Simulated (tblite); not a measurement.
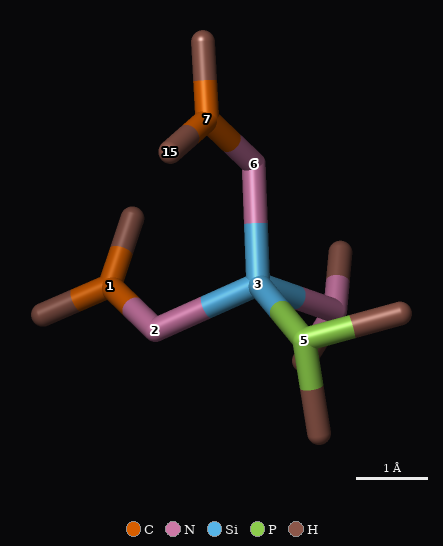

*The starting structure (stick view, seen at a tilt; atoms are numbered from 1 in the order of the input).*

**Geometry relaxation, with input and output: C2H8N3PSi**

The run: geometry relaxation of C2H8N3PSi. Method and program: GFN2-xTB geometry optimisation, gas phase (tblite 0.8.0).

### The program's output
```
step      E/eV     max force
  0    -579.65538    4.268
  1    -579.92482    3.663
  2    -580.11057    0.970
  3    -580.17488    0.625
  4    -580.23871    0.569
  5    -580.27878    0.587
  6    -580.30825    0.701
  7    -580.33540    0.600
  8    -580.36204    0.392
  9    -580.38316    0.486
 10    -580.39612    0.357
 11    -580.40550    0.234
 12    -580.41197    0.247
 13    -580.41814    0.207
 14    -580.42383    0.214
 15    -580.43060    0.215
 16    -580.43844    0.252
 17    -580.44775    0.243
 18    -580.45898    0.277
 19    -580.47157    0.277
 20    -580.48360    0.269
 21    -580.49289    0.197
 22    -580.49900    0.181
 23    -580.50475    0.187
 24    -580.51208    0.276
 25    -580.52141    0.313
 26    -580.53207    0.268
 27    -580.54206    0.244
 28    -580.55031    0.252
 29    -580.55723    0.228
 30    -580.56141    0.293
 31    -580.56706    0.261
 32    -580.57094    0.239
 33    -580.57405    0.318
 34    -580.57695    0.144
 35    -580.57948    0.113
 36    -580.58056    0.107
 37    -580.58222    0.121
 38    -580.58448    0.142
 39    -580.58812    0.179
 40    -580.59215    0.191
 41    -580.59598    0.199
 42    -580.59978    0.174
 43    -580.60455    0.211
 44    -580.61044    0.251
 45    -580.61625    0.247
 46    -580.61456    0.520
 47    -580.62392    0.236
 48    -580.62738    0.212
 49    -580.63486    0.172
 50    -580.64004    0.323
 51    -580.64534    0.182
 52    -580.64743    0.168
 53    -580.64866    0.247
 54    -580.65142    0.149
 55    -580.65361    0.148
 56    -580.65515    0.194
 57    -580.65624    0.103
 58    -580.65739    0.126
 59    -580.65900    0.141
 60    -580.66117    0.164
 61    -580.66322    0.144
 62    -580.66453    0.087
 63    -580.66524    0.067
 64    -580.66583    0.058
 65    -580.66631    0.056
 66    -580.66680    0.049
 67    -580.66709    0.042
 68    -580.66751    0.046
 69    -580.66795    0.051
 70    -580.66838    0.043
 71    -580.66870    0.061
 72    -580.66900    0.050
 73    -580.66935    0.045
 74    -580.66986    0.053
 75    -580.67035    0.058
 76    -580.67083    0.060
 77    -580.67126    0.062
 78    -580.67158    0.048
 79    -580.67177    0.032
 80    -580.67189    0.035
 81    -580.67200    0.026
 82    -580.67209    0.023
 83    -580.67216    0.021
 84    -580.67221    0.022
 85    -580.67226    0.022
 86    -580.67231    0.017
 87    -580.67236    0.014
 88    -580.67239    0.015
 89    -580.67242    0.015
 90    -580.67246    0.015
 91    -580.67249    0.015
 92    -580.67255    0.017
 93    -580.67262    0.023
 94    -580.67270    0.024
 95    -580.67276    0.017
 96    -580.67280    0.018
 97    -580.67283    0.019
 98    -580.67288    0.027
 99    -580.67296    0.030
100    -580.67308    0.030
101    -580.67321    0.028
102    -580.67331    0.025
103    -580.67339    0.019
104    -580.67344    0.016
105    -580.67347    0.010
106    -580.67349    0.008
107    -580.67350    0.007
108    -580.67351    0.009
109    -580.67353    0.010
110    -580.67355    0.012
111    -580.67357    0.015
112    -580.67359    0.014
113    -580.67361    0.012
114    -580.67363    0.014
115    -580.67367    0.015
116    -580.67370    0.015
117    -580.67373    0.018
118    -580.67377    0.023
119    -580.67382    0.025
120    -580.67388    0.025
121    -580.67393    0.021
122    -580.67398    0.020
123    -580.67402    0.018
124    -580.67406    0.019
125    -580.67412    0.023
126    -580.67419    0.024
127    -580.67427    0.029
128    -580.67434    0.024
129    -580.67439    0.014
130    -580.67441    0.011
131    -580.67443    0.011
132    -580.67446    0.018
133    -580.67449    0.018
134    -580.67452    0.012
135    -580.67454    0.014
136    -580.67456    0.013
137    -580.67459    0.015
138    -580.67462    0.016
139    -580.67466    0.015
140    -580.67470    0.016
141    -580.67474    0.018
142    -580.67479    0.015
143    -580.67483    0.017
144    -580.67486    0.018
145    -580.67488    0.015
146    -580.67491    0.015
147    -580.67493    0.009
148    -580.67494    0.007
149    -580.67495    0.005
150    -580.67495    0.005
151    -580.67495    0.005
152    -580.67496    0.005
153    -580.67496    0.007
154    -580.67497    0.009
155    -580.67498    0.008
156    -580.67499    0.006
157    -580.67500    0.008
158    -580.67501    0.010
159    -580.67502    0.012
160    -580.67503    0.009
161    -580.67505    0.011
162    -580.67508    0.014
163    -580.67512    0.018
164    -580.67517    0.029
165    -580.67522    0.033
166    -580.67527    0.036
167    -580.67532    0.017
168    -580.67537    0.012
169    -580.67539    0.014
170    -580.67541    0.013
171    -580.67543    0.011
172    -580.67543    0.005
173    -580.67544    0.006
174    -580.67544    0.005
175    -580.67544    0.004
176    -580.67545    0.002
```

### Trajectory as extended XYZ (Å, eV, eV/Å), 12 frames, from step=0 to step=176
```
15
Properties=species:S:1:pos:R:3:forces:R:3 step=0 energy=-579.65538
C     2.1467    0.4365    0.5437   -0.6260  -0.9300  -1.5980
N     1.4922   -0.1932   -0.3805    3.2990   2.1150   1.6910
Si   -0.1802   -0.3934   -0.2049   -0.5790   0.9150  -1.0430
N    -0.3187   -1.6211    0.8977    0.2630  -2.0920   2.6040
P    -1.2073   -0.9138   -2.0237   -0.9230  -0.6850  -1.7070
N    -0.8222    0.9393    0.6568   -0.8890   3.2230  -1.5200
C    -1.0031    2.0360    0.0018   -0.0380  -1.0690   1.4400
H     3.2345    0.5744    0.4449   -0.5260  -0.2540  -0.0340
H     1.6959    0.8747    1.4575    0.1460  -0.1800  -0.6170
H     0.5970   -2.0560    0.9604   -0.3860  -0.5510   0.2320
H    -0.4700   -1.1682    1.7960   -0.2140  -0.5570   0.2000
H    -2.3765   -1.4411   -1.4309    0.6600   0.1750  -0.0750
H    -0.5975   -2.1691   -2.2083   -0.2780   0.4700   0.2090
H    -1.4099    2.9077    0.5333    0.2100  -0.3510  -0.1330
H    -0.7853    2.1954   -1.0657   -0.1200  -0.2300   0.3500
15
Properties=species:S:1:pos:R:3:forces:R:3 step=16 energy=-580.43844
C     2.2321    0.4879    0.4847   -0.0030   0.0050  -0.0150
N     1.5514   -0.0815   -0.3975    0.0330  -0.0740   0.1230
Si   -0.1607   -0.4227   -0.1546    0.0240   0.0510   0.0000
N    -0.3013   -1.6640    1.0524   -0.0980   0.1110  -0.1470
P    -1.1470   -0.9195   -2.1039    0.0000  -0.0240  -0.0910
N    -0.8922    1.0059    0.5354    0.0140   0.0230   0.0350
C    -1.0730    2.1103   -0.0231    0.0260   0.0090  -0.0090
H     3.3122    0.5660    0.3620   -0.1390   0.0590  -0.0280
H     1.8014    0.9213    1.3982    0.2280  -0.0070  -0.1080
H     0.4601   -2.3271    1.0802   -0.1720   0.0660   0.1300
H    -0.5710   -1.3596    1.9759    0.0950  -0.1060  -0.0150
H    -2.2881   -1.3903   -1.4699    0.1110  -0.0030  -0.0640
H    -0.6110   -2.1870   -2.2554   -0.0270   0.0610   0.0950
H    -1.4317    2.9459    0.5814   -0.0080  -0.1070  -0.1220
H    -0.8857    2.3224   -1.0876   -0.0820  -0.0630   0.2150
15
Properties=species:S:1:pos:R:3:forces:R:3 step=32 energy=-580.57094
C     2.4271    0.5470    0.3523    0.0030   0.0280   0.0570
N     1.5975   -0.1666   -0.2430   -0.0650  -0.0770  -0.1530
Si   -0.1177   -0.4171   -0.0202   -0.0510   0.0260  -0.0380
N    -0.5815   -1.6573    1.0894   -0.0740   0.2250   0.0330
P    -0.8540   -0.8653   -2.1012    0.0700  -0.0010  -0.0110
N    -0.8757    0.9978    0.6670    0.0650   0.0090  -0.0060
C    -1.1915    2.0440    0.0625   -0.0650  -0.0050   0.0070
H     3.4438    0.6164   -0.0282    0.0220  -0.1030   0.0000
H     2.2225    1.1324    1.2513   -0.0650   0.0980   0.0250
H    -0.0853   -2.5274    1.0717    0.0810  -0.1610  -0.0260
H    -0.7434   -1.3609    2.0385    0.0190  -0.0280   0.0640
H    -2.1201   -1.2332   -1.6818    0.0270   0.0420   0.0330
H    -0.4187   -2.1753   -2.0896    0.0220   0.0090  -0.0210
H    -1.6032    2.8765    0.6298    0.0220  -0.0210  -0.0190
H    -1.1042    2.1969   -1.0205   -0.0110  -0.0410   0.0550
15
Properties=species:S:1:pos:R:3:forces:R:3 step=48 energy=-580.62738
C     2.4639    0.5125    0.2633    0.0360   0.0110   0.1230
N     1.6356   -0.3329   -0.1294   -0.0610   0.0180   0.0590
Si   -0.0928   -0.3919    0.0600   -0.0720  -0.0800  -0.1230
N    -0.6804   -1.5903    1.1535   -0.0130   0.1220   0.1100
P    -0.6279   -0.7936   -2.0944   -0.0160   0.0270   0.0110
N    -0.7972    1.0495    0.7466    0.0450  -0.0400   0.0570
C    -1.2950    2.0111    0.1261    0.0090  -0.0850  -0.0110
H     3.5028    0.4057   -0.0385    0.0200   0.0330   0.0620
H     2.2174    1.3557    0.9181    0.0850   0.0240  -0.1300
H    -0.4069   -2.5422    1.0014    0.0520  -0.1890  -0.0810
H    -0.6209   -1.3753    2.1371   -0.0040   0.0280  -0.0150
H    -1.9485   -1.0724   -1.8142   -0.0870   0.0050   0.0110
H    -0.2892   -2.1331   -2.0657    0.0230   0.0540   0.0340
H    -1.6864    2.8629    0.6786    0.0550  -0.0330  -0.0430
H    -1.3790    2.0423   -0.9645   -0.0710   0.1070  -0.0640
15
Properties=species:S:1:pos:R:3:forces:R:3 step=64 energy=-580.66583
C     2.4726    0.5042    0.2861    0.0390   0.0350  -0.0260
N     1.6358   -0.3802    0.0185    0.0060  -0.0490   0.0190
Si   -0.0986   -0.4032    0.0627   -0.0110   0.0120  -0.0220
N    -0.6776   -1.5998    1.1674    0.0460  -0.0250  -0.0040
P    -0.6515   -0.7453   -2.0949    0.0200   0.0140  -0.0250
N    -0.7691    1.0601    0.7282   -0.0080  -0.0020   0.0030
C    -1.3225    1.9969    0.1181    0.0150   0.0090  -0.0080
H     3.5308    0.2782    0.1831    0.0230  -0.0100  -0.0010
H     2.2274    1.5152    0.6187   -0.0190   0.0260   0.0120
H    -0.4537   -2.5613    0.9638   -0.0200   0.0360  -0.0030
H    -0.4840   -1.4085    2.1386   -0.0460  -0.0330   0.0100
H    -1.9677   -1.0505   -1.8119   -0.0330  -0.0170   0.0330
H    -0.2837   -2.0761   -2.1134   -0.0060   0.0210   0.0180
H    -1.6334    2.8792    0.6735   -0.0090  -0.0200  -0.0400
H    -1.5291    1.9989   -0.9605    0.0030   0.0060   0.0350
15
Properties=species:S:1:pos:R:3:forces:R:3 step=80 energy=-580.67189
C     2.4962    0.5197    0.2782   -0.0130  -0.0120   0.0020
N     1.6621   -0.3817    0.0561    0.0060  -0.0060   0.0000
Si   -0.0738   -0.3947    0.0786   -0.0090   0.0040  -0.0010
N    -0.6905   -1.6110    1.1381    0.0150  -0.0160   0.0000
P    -0.6792   -0.7223   -2.0699    0.0150   0.0050   0.0120
N    -0.7517    1.0680    0.7399   -0.0180   0.0020  -0.0030
C    -1.3143    1.9867    0.1105   -0.0030   0.0030   0.0010
H     3.5555    0.2886    0.1938   -0.0040   0.0080  -0.0040
H     2.2451    1.5451    0.5620    0.0040  -0.0020  -0.0090
H    -0.4668   -2.5677    0.9166   -0.0070   0.0080   0.0070
H    -0.5706   -1.4537    2.1265   -0.0020   0.0050  -0.0090
H    -1.9751   -1.0654   -1.7329   -0.0050   0.0030   0.0080
H    -0.2802   -2.0425   -2.0982    0.0100  -0.0020  -0.0140
H    -1.6538    2.8674    0.6495    0.0030   0.0050  -0.0230
H    -1.5073    1.9714   -0.9710    0.0090  -0.0040   0.0340
15
Properties=species:S:1:pos:R:3:forces:R:3 step=96 energy=-580.67280
C     2.4994    0.5189    0.2624    0.0060  -0.0050   0.0020
N     1.6610   -0.3889    0.0890   -0.0060  -0.0140  -0.0080
Si   -0.0742   -0.3956    0.1012   -0.0080   0.0000  -0.0010
N    -0.7059   -1.6138    1.1476    0.0000  -0.0070  -0.0030
P    -0.6584   -0.6992   -2.0568   -0.0050   0.0050   0.0000
N    -0.7579    1.0675    0.7564    0.0020   0.0060   0.0050
C    -1.3203    1.9783    0.1155    0.0020   0.0110  -0.0010
H     3.5570    0.2806    0.1786    0.0050   0.0030   0.0000
H     2.2554    1.5568    0.5014   -0.0050   0.0090  -0.0020
H    -0.4996   -2.5711    0.9147    0.0020  -0.0170   0.0050
H    -0.5853   -1.4700    2.1375    0.0010   0.0070   0.0020
H    -1.9540   -1.0554   -1.7320   -0.0020  -0.0030  -0.0040
H    -0.2506   -2.0160   -2.1115    0.0080   0.0030   0.0040
H    -1.6588    2.8681    0.6390   -0.0060   0.0030   0.0030
H    -1.5122    1.9477   -0.9649    0.0060  -0.0020  -0.0040
15
Properties=species:S:1:pos:R:3:forces:R:3 step=112 energy=-580.67359
C     2.4843    0.5174    0.2543   -0.0020  -0.0050  -0.0040
N     1.6479   -0.3941    0.0887   -0.0040   0.0040   0.0010
Si   -0.0880   -0.4012    0.1113   -0.0030  -0.0040   0.0010
N    -0.7073   -1.6283    1.1550    0.0010  -0.0020  -0.0030
P    -0.6774   -0.6778   -2.0487   -0.0050   0.0030   0.0020
N    -0.7751    1.0600    0.7703    0.0090   0.0020  -0.0040
C    -1.3043    1.9801    0.1141    0.0020   0.0030   0.0010
H     3.5423    0.2833    0.1631    0.0010   0.0030   0.0020
H     2.2374    1.5553    0.4921    0.0010   0.0000  -0.0020
H    -0.4668   -2.5815    0.9378   -0.0020  -0.0010   0.0000
H    -0.6075   -1.4691    2.1450   -0.0030   0.0020   0.0050
H    -1.9597   -1.0851   -1.7285    0.0130  -0.0060  -0.0020
H    -0.2207   -1.9765   -2.1316   -0.0020  -0.0060  -0.0030
H    -1.6500    2.8725    0.6280   -0.0050   0.0010   0.0040
H    -1.4595    1.9529   -0.9727    0.0000   0.0060   0.0030
15
Properties=species:S:1:pos:R:3:forces:R:3 step=128 energy=-580.67434
C     2.4684    0.5154    0.2299   -0.0050   0.0130  -0.0060
N     1.6372   -0.4066    0.0990   -0.0050   0.0000   0.0030
Si   -0.1003   -0.4101    0.1139    0.0150   0.0140   0.0120
N    -0.7290   -1.6295    1.1602    0.0000   0.0000   0.0110
P    -0.6872   -0.6767   -2.0478    0.0110  -0.0080  -0.0120
N    -0.7817    1.0500    0.7801   -0.0080   0.0010  -0.0100
C    -1.2865    1.9925    0.1365    0.0120   0.0030   0.0030
H     3.5289    0.2865    0.1539   -0.0120  -0.0090  -0.0010
H     2.2138    1.5613    0.4216    0.0040  -0.0030   0.0040
H    -0.4685   -2.5827    0.9696    0.0010  -0.0110  -0.0090
H    -0.6634   -1.4498    2.1499   -0.0010   0.0030  -0.0120
H    -1.9374   -1.1738   -1.7316   -0.0020  -0.0120  -0.0010
H    -0.1471   -1.9409   -2.1714   -0.0080   0.0120   0.0110
H    -1.6370    2.8729    0.6684    0.0030   0.0020  -0.0050
H    -1.4147    1.9994   -0.9541   -0.0050  -0.0050   0.0120
15
Properties=species:S:1:pos:R:3:forces:R:3 step=144 energy=-580.67486
C     2.4558    0.5167    0.2110   -0.0030   0.0010  -0.0010
N     1.6215   -0.4063    0.1100    0.0060  -0.0040  -0.0060
Si   -0.1155   -0.4080    0.1202    0.0060   0.0040  -0.0010
N    -0.7496   -1.6337    1.1551    0.0040   0.0020   0.0090
P    -0.6926   -0.6839   -2.0444    0.0040  -0.0100   0.0040
N    -0.7886    1.0518    0.7927   -0.0010   0.0020  -0.0130
C    -1.2725    2.0093    0.1551   -0.0170  -0.0040   0.0020
H     3.5147    0.2807    0.1367   -0.0040  -0.0020   0.0000
H     2.2065    1.5683    0.3758   -0.0010   0.0010   0.0030
H    -0.4705   -2.5832    0.9709   -0.0040  -0.0060  -0.0050
H    -0.7043   -1.4504    2.1450   -0.0020  -0.0030   0.0040
H    -1.9134   -1.2535   -1.7348   -0.0010   0.0000   0.0010
H    -0.0849   -1.9164   -2.1736    0.0000   0.0110   0.0000
H    -1.6125    2.8896    0.6938    0.0070   0.0060  -0.0040
H    -1.3985    2.0269   -0.9352    0.0050   0.0020   0.0070
15
Properties=species:S:1:pos:R:3:forces:R:3 step=160 energy=-580.67503
C     2.4519    0.5156    0.2064   -0.0010  -0.0020   0.0050
N     1.6189   -0.4086    0.1044   -0.0030   0.0070   0.0010
Si   -0.1183   -0.4064    0.1224   -0.0040   0.0000  -0.0060
N    -0.7534   -1.6316    1.1571    0.0000   0.0010   0.0000
P    -0.6948   -0.6867   -2.0420    0.0000  -0.0040   0.0080
N    -0.7888    1.0554    0.7935    0.0000  -0.0050  -0.0020
C    -1.2713    2.0148    0.1577    0.0070  -0.0020   0.0000
H     3.5105    0.2822    0.1234    0.0020   0.0000   0.0000
H     2.2007    1.5650    0.3816    0.0030   0.0020  -0.0010
H    -0.4825   -2.5822    0.9664   -0.0030  -0.0050  -0.0020
H    -0.7069   -1.4548    2.1479    0.0040   0.0040   0.0030
H    -1.9047   -1.2788   -1.7319   -0.0010  -0.0010  -0.0010
H    -0.0642   -1.9072   -2.1736    0.0000   0.0060  -0.0030
H    -1.6063    2.8965    0.6975    0.0010  -0.0030  -0.0050
H    -1.3952    2.0347   -0.9326   -0.0040   0.0030   0.0020
15
Properties=species:S:1:pos:R:3:forces:R:3 step=176 energy=-580.67545
C     2.4356    0.5145    0.2007    0.0010   0.0010   0.0000
N     1.6031   -0.4100    0.0979    0.0010   0.0000   0.0000
Si   -0.1345   -0.4061    0.1233    0.0010  -0.0010   0.0000
N    -0.7676   -1.6241    1.1673    0.0000  -0.0010   0.0010
P    -0.7320   -0.6926   -2.0336   -0.0020  -0.0010  -0.0010
N    -0.7880    1.0617    0.7962    0.0000   0.0000   0.0000
C    -1.2543    2.0312    0.1636    0.0010   0.0000  -0.0010
H     3.4945    0.2822    0.1169    0.0000  -0.0010   0.0000
H     2.1842    1.5640    0.3763    0.0000   0.0000   0.0000
H    -0.5365   -2.5810    0.9569    0.0010   0.0000  -0.0010
H    -0.6793   -1.4603    2.1575    0.0000   0.0010   0.0010
H    -1.8780   -1.3969   -1.7164    0.0010   0.0010   0.0000
H     0.0022   -1.8482   -2.2084    0.0000   0.0010   0.0010
H    -1.5744    2.9166    0.7063   -0.0010   0.0000   0.0000
H    -1.3793    2.0571   -0.9262   -0.0010   0.0010  -0.0010
```

This output came from the following input.

### The input
```
{"job": {"xc": "GFN2-xTB", "basis": "xTB", "kind": "relax"}, "charge": 0, "multiplicity": 1}
C      2.146700     0.436500     0.543700
N      1.492200    -0.193200    -0.380500
Si    -0.180200    -0.393400    -0.204900
N     -0.318700    -1.621100     0.897700
P     -1.207300    -0.913800    -2.023700
N     -0.822200     0.939300     0.656800
C     -1.003100     2.036000     0.001800
H      3.234500     0.574400     0.444900
H      1.695900     0.874700     1.457500
H      0.597000    -2.056000     0.960400
H     -0.470000    -1.168200     1.796000
H     -2.376500    -1.441100    -1.430900
H     -0.597500    -2.169100    -2.208300
H     -1.409900     2.907700     0.533300
H     -0.785300     2.195400    -1.065700
```

The first line tells a small driver script what to run in tblite; the rest is the geometry in Å.

Run as:
```bash
OMP_NUM_THREADS=1 python <driver script> task.json out
```

### Summary

| quantity | value |
| --- | --- |
| outcome | converged |
| total energy | −580.6754 eV |
| hardware | 1 CPU thread, shared host |
| wall time | 1.2 s |
| peak memory | 0.18 GiB |

Hardware: one thread of Arm Neoverse V1. The machine was shared with other jobs.
